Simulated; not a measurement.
# Geometry relaxation of GeH$_{3}$ClO (part 1 of 2)

System: GeH$_{3}$ClO.
Method: RKS PBE0-D4/def2-SVP.

The input holds or restrains some coordinates. It belongs to a series of runs on one base structure; here: pulled along the bonds that form and break, towards end B. Figures and captions count atoms from 1; the log counts them from 0 in places.

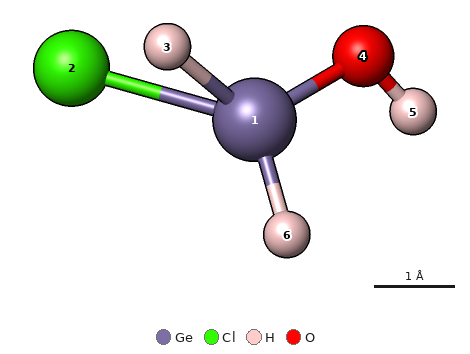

Fig. 1: The starting structure (ball-and-stick view, seen at a tilt; atoms are numbered from 1 in the order of the input). Sticks mark near contacts.

### Input file
```yaml
crystal:
  periodic: [false, false, false]
  atoms:
    - { symbol: Ge, position_ang: [0.0, 0.0, 0.0] }
    - { symbol: Cl, position_ang: [1.3501, 0.0, 2.0083] }
    - { symbol: H, position_ang: [1.741, 0.0, 0.178] }
    - { symbol: O, position_ang: [-0.8337, 1.4443, -0.5894] }
    - { symbol: H, position_ang: [-1.7915, 1.2136, -0.8118] }
    - { symbol: H, position_ang: [-0.73, -1.2648, -0.5162] }
basis:
  gaussian: { orbitals: def2-SVP }
hamiltonian:
  xc: pbe0
  dispersion: d4
relax:
  f_tol: 0.15
  max_steps: 25
  restrain:
    - { distance: [1, 2], at: 1.37, k: 30.0 }
    - { distance: [0, 1], at: 3.42, k: 30.0 }
    - { distance: [0, 2], at: 2.75, k: 30.0 }
output:
  orbitals: {}
```

Run as:
```bash
dft run input.yaml --threads 1 --pin off --max-ram 2048MiB --backend cpu --events-out ev --progress --plain --runs-dir out
```

### Output
```
The last accepted step is kept in [file] (removed where the run ends without a failure and the disk answers)
Engine: dft, x86_64-unknown-linux-gnu
Functional definition: PBE0
  parameter a = 0.25
  parameter kappa = 0.804
  parameter beta = 0.06672455060314922
  exchange = (1 - a)*pbe_x(kappa = kappa, mu = beta*pi^2/3) + a*exact_x
  correlation = pbe_c(beta = beta)
813 factors; integrals over basis functions are off by at most 3.1e-4 eV
mean field evaluation 1: about -71105.0893 eV, gradient 4.8e1 eV
mean field evaluation 2: about -71089.4488 eV, gradient 1.0e2 eV
mean field evaluation 4: about -71109.2171 eV, gradient 6.6e0 eV
mean field evaluation 8: about -71109.3510 eV, gradient 5.4e-2 eV
mean field evaluation 16: about -71109.3510 eV, gradient 3.4e-5 eV
mean field -71109.35096824 eV, -2613.2204484336 hartree, gradient 3.4e-5 eV, S^2 0.000000; 0 other end points of the search recorded, 0 dependent functions left out
the calculation of the forces begins
reference -71109.35098999 eV, -2613.2204492329 hartree; 30, 30 occupied and 49, 49 virtual orbitals, 813 factors
relax step   1: F+E_penalty+E_count = -71109.43853425 eV  Δ(F+E_penalty+E_count) = +0.000e0 eV  max|allowed force component| = 4.394e0 eV/Å  E_restraint = 33.77366109 eV  max|allowed force component, restraints' pulls added| = 4.219e1 eV/Å  Δτ_max = 0.0000 Å  (28 SCF iters, accepted)
  distance Cl 1 - H 2 = 1.8716 Å
  distance Ge 0 - Cl 1 = 2.4199 Å
  distance Ge 0 - H 2 = 1.7501 Å
these checks for a lower state are left out or cut short: starts, cluster_reference, orbital_swaps, neighbouring_geometries, increment
813 factors; integrals over basis functions are off by at most 4.9e-4 eV
mean field -71108.01309920 eV, -2613.1712826533 hartree, gradient 1.7e-5 eV, S^2 0.000000; 0 other end points of the search recorded, 0 dependent functions left out
[... from here on the field's lines of each further geometry are left out, up to the last ...]
relax step   2: F+E_penalty+E_count = -71108.10700943 eV  Δ(F+E_penalty+E_count) = +1.332e0 eV  max|allowed force component| = 7.629e0 eV/Å  E_restraint = 18.92150678 eV  max|allowed force component, restraints' pulls added| = 2.656e1 eV/Å  Δτ_max = 0.1953 Å  (39 SCF iters, accepted)
relax step   3: F+E_penalty+E_count = -71107.14688774 eV  Δ(F+E_penalty+E_count) = +9.601e-1 eV  max|allowed force component| = 9.056e0 eV/Å  E_restraint = 7.56582762 eV  max|allowed force component, restraints' pulls added| = 1.508e1 eV/Å  Δτ_max = 0.1947 Å  (38 SCF iters, accepted)
relax step   4: F+E_penalty+E_count = -71107.67903670 eV  Δ(F+E_penalty+E_count) = -5.321e-1 eV  max|allowed force component| = 8.601e0 eV/Å  E_restraint = 1.60763255 eV  max|allowed force component, restraints' pulls added| = 8.750e0 eV/Å  Δτ_max = 0.1949 Å  (36 SCF iters, accepted)
relax step   5: F+E_penalty+E_count = -71109.30992409 eV  Δ(F+E_penalty+E_count) = -1.631e0 eV  max|allowed force component| = 4.778e0 eV/Å  E_restraint = 0.06237998 eV  max|allowed force component, restraints' pulls added| = 3.127e0 eV/Å  Δτ_max = 0.1928 Å  (31 SCF iters, accepted)
relax step   6: F+E_penalty+E_count = -71110.17676082 eV  Δ(F+E_penalty+E_count) = -8.668e-1 eV  max|allowed force component| = 1.254e0 eV/Å  E_restraint = 0.01525957 eV  max|allowed force component, restraints' pulls added| = 1.563e0 eV/Å  Δτ_max = 0.1944 Å  (31 SCF iters, accepted)
relax step   7: F+E_penalty+E_count = -71110.38145534 eV  Δ(F+E_penalty+E_count) = -2.047e-1 eV  max|allowed force component| = 1.375e0 eV/Å  E_restraint = 0.00914155 eV  max|allowed force component, restraints' pulls added| = 1.200e0 eV/Å  Δτ_max = 0.1948 Å  (29 SCF iters, accepted)
relax step   8: F+E_penalty+E_count = -71110.45925608 eV  Δ(F+E_penalty+E_count) = -7.780e-2 eV  max|allowed force component| = 1.066e0 eV/Å  E_restraint = 0.02109952 eV  max|allowed force component, restraints' pulls added| = 3.936e-1 eV/Å  Δτ_max = 0.1418 Å  (29 SCF iters, accepted)
relax step   9: F+E_penalty+E_count = -71110.47040711 eV  Δ(F+E_penalty+E_count) = -1.115e-2 eV  max|allowed force component| = 1.034e0 eV/Å  E_restraint = 0.02433110 eV  max|allowed force component, restraints' pulls added| = 2.263e-1 eV/Å  Δτ_max = 0.0520 Å  (29 SCF iters, accepted)
relax step  10: F+E_penalty+E_count = -71110.47114296 eV  Δ(F+E_penalty+E_count) = -7.358e-4 eV  max|allowed force component| = 1.035e0 eV/Å  E_restraint = 0.02443890 eV  max|allowed force component, restraints' pulls added| = 2.041e-1 eV/Å  Δτ_max = 0.0090 Å  (25 SCF iters, accepted)
relax step  11: F+E_penalty+E_count = -71110.47135429 eV  Δ(F+E_penalty+E_count) = -2.113e-4 eV  max|allowed force component| = 1.039e0 eV/Å  E_restraint = 0.02435068 eV  max|allowed force component, restraints' pulls added| = 1.993e-1 eV/Å  Δτ_max = 0.0180 Å  (27 SCF iters, accepted)
relax step  12: F+E_penalty+E_count = -71110.47152995 eV  Δ(F+E_penalty+E_count) = -1.757e-4 eV  max|allowed force component| = 1.043e0 eV/Å  E_restraint = 0.02426897 eV  max|allowed force component, restraints' pulls added| = 1.948e-1 eV/Å  Δτ_max = 0.0163 Å  (27 SCF iters, accepted)
relax step  13: F+E_penalty+E_count = -71110.47181003 eV  Δ(F+E_penalty+E_count) = -2.801e-4 eV  max|allowed force component| = 1.049e0 eV/Å  E_restraint = 0.02412500 eV  max|allowed force component, restraints' pulls added| = 1.915e-1 eV/Å  Δτ_max = 0.0174 Å  (27 SCF iters, accepted)
relax step  14: F+E_penalty+E_count = -71110.45472819 eV  Δ(F+E_penalty+E_count) = +1.708e-2 eV  max|allowed force component| = 1.262e0 eV/Å  E_restraint = 0.01566883 eV  max|allowed force component, restraints' pulls added| = 6.706e-1 eV/Å  Δτ_max = 0.1954 Å  (29 SCF iters, rejected (line search))
relax step  15: F+E_penalty+E_count = -71110.46564079 eV  Δ(F+E_penalty+E_count) = +6.169e-3 eV  max|allowed force component| = 1.211e0 eV/Å  E_restraint = 0.01709143 eV  max|allowed force component, restraints' pulls added| = 2.816e-1 eV/Å  Δτ_max = 0.0949 Å  (28 SCF iters, accepted)
the calculation of the forces begins
reference -71110.38723251 eV, -2613.2585304431 hartree; 30, 30 occupied and 49, 49 virtual orbitals, 814 factors
relax step  16: F+E_penalty+E_count = -71110.47108226 eV  Δ(F+E_penalty+E_count) = -5.441e-3 eV  max|allowed force component| = 1.134e0 eV/Å  E_restraint = 0.02069779 eV  max|allowed force component, restraints' pulls added| = 1.131e-2 eV/Å  Δτ_max = 0.0195 Å  (27 SCF iters, accepted)
  distance Cl 1 - H 2 = 1.3331 Å
  distance Ge 0 - Cl 1 = 3.4160 Å
  distance Ge 0 - H 2 = 2.7508 Å
814 factors; integrals over basis functions are off by at most 1.1e-3 eV
mean field evaluation 128: about -71110.3872 eV, gradient 5.0e-4 eV
```

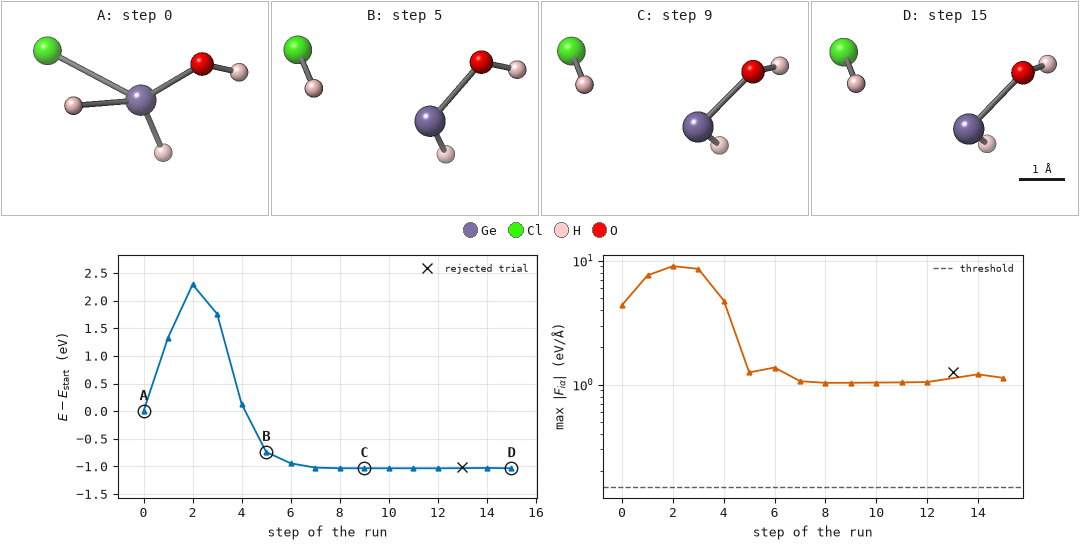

Fig. 2: Frames of the restrained relaxation (ball-and-stick view, seen at a tilt) above the curves, on which the letters mark them (the first geometry is step 0 here and step 1 in the log).

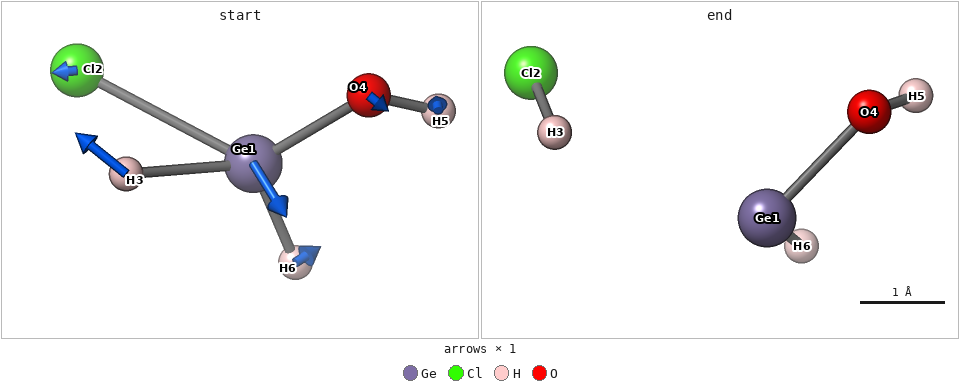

Fig. 3: Before (left) and after (right) the restrained relaxation, at one scale (ball-and-stick view, seen at a tilt). The blue arrows give the displacements, at true length. Ge1 moves most after the best rigid fit: 0.90 Å. Largest moves by element: Ge 0.90 Å, H 0.80 Å, Cl 0.32 Å, O 0.31 Å. Among the contacts that change: Ge1–H3 1.750 → 2.751 Å, Ge1–Cl2 2.420 → 3.416 Å, Cl2–H3 1.872 → 1.333 Å, Ge1–H6 1.549 → 1.611 Å. New bonds form: Cl2–H3 (1.87 → 1.33 Å). Bonds break: Ge1–Cl2 (2.42 → 3.42 Å), Ge1–H3 (1.75 → 2.75 Å). Among the angles that change: O4–Ge1–H6 109.5° → 96.9°, Ge1–O4–H5 109.5° → 114.5°. The energy falls by 1.033 eV in 15 geometry steps. Largest force component: 4.4 eV/Å at the start, 1.1 eV/Å at the end. The line search rejected the trial step at point 13 (counted from 0) and went back. (Atoms are counted from 1 in the order of the input.)

```
mean field -71110.38720937 eV, -2613.2585295926 hartree, gradient 8.2e-5 eV, S^2 0.000000; 1 other end points of the search recorded, 0 dependent functions left out
the calculation of the forces begins
reference -71110.38723251 eV, -2613.2585304431 hartree; 30, 30 occupied and 49, 49 virtual orbitals, 814 factors
Total energy: -71110.47110541 eV, -2613.2616127152 hartree
Atom 0 at    -0.005153    -0.049727    -0.909696 Å, force     0.044913    -0.002202     0.087375 eV/Å
Atom 1 at     1.722053    -0.109383     2.036916 Å, force     0.292825     0.225412    -1.134015 eV/Å
Atom 2 at     2.140299     0.156965     0.799493 Å, force    -0.334476    -0.222063     1.047632 eV/Å
Atom 3 at    -1.071217     1.372896    -0.757359 Å, force    -0.011315    -0.009555     0.003988 eV/Å
Atom 4 at    -1.960939     1.174919    -0.442450 Å, force     0.007069     0.010443    -0.003521 eV/Å
Atom 5 at    -1.089144    -1.152569    -0.458003 Å, force     0.000984    -0.002035    -0.001458 eV/Å
Dipole moment:    -0.101544    -0.128298    -0.104292 e Å
```

### Trajectory as extended XYZ (Å, eV, eV/Å), 16 frames, from step=1 to step=16
```
6
Properties=species:S:1:pos:R:3:forces:R:3 step=1 energy=-71109.43853
Ge    0.0000    0.0000    0.0000    4.3944  -0.1065  -0.6526
Cl    1.3501    0.0000    2.0083   -1.4695  -0.0399   1.8345
H     1.7410    0.0000    0.1780   -2.1840   0.1498  -2.4810
O    -0.8337    1.4443   -0.5894   -2.1268  -0.6150   0.0775
H    -1.7915    1.2136   -0.8118    1.7891   0.6255   0.5010
H    -0.7300   -1.2648   -0.5162   -0.4031  -0.0138   0.7206
6
Properties=species:S:1:pos:R:3:forces:R:3 step=2 energy=-71108.10701
Ge   -0.1568   -0.0109   -0.1160    7.6294  -0.1265   0.4607
Cl    1.4357   -0.0003    2.0446   -0.6035  -0.0746   0.5131
H     1.8415    0.0009    0.2648   -2.6362   0.0703  -0.7084
O    -0.8548    1.4583   -0.5958   -2.9760   0.8242  -0.3932
H    -1.7887    1.2196   -0.8116    0.5707   1.0033   0.0782
H    -0.7411   -1.2746   -0.5172   -1.9844  -1.6967   0.0496
```

The PBE0-D4/def2-SVP relaxation behind this (6 atoms in its input) took 25 s of wall time on one thread of Intel Xeon 6975P-C (Granite Rapids), with a peak memory of 0.18 GiB. The host was shared, and the program was a development build.
